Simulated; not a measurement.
# GeSe seen along its three axes

GeSe in the hexagonal space group P6₃mc, a = 3.758 Å and c = 7.637 Å. The picture shows the structure after relaxing cell and atoms with PBEsol.

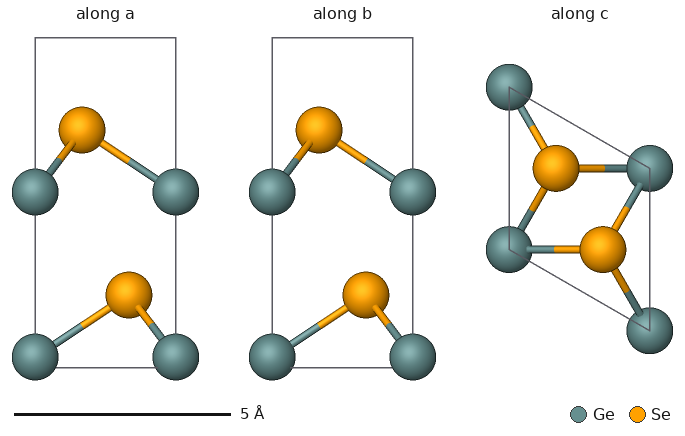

Down c the outline of the cell is a rhombus with angles of 60° and 120°, 3.76 Å on a side. The other two views show the cell's height c = 7.64 Å.

Atoms that lie behind one another merge in such a view: the 10 balls drawn show at 6 places down a, 6 places down b and 6 places down c.

The run (cell relaxation, PBEsol, GeSe, 4 atoms, k-mesh 12×12×8, cutoff 420 eV) took 81 s on 4 threads of Arm Neoverse V1, shared host.
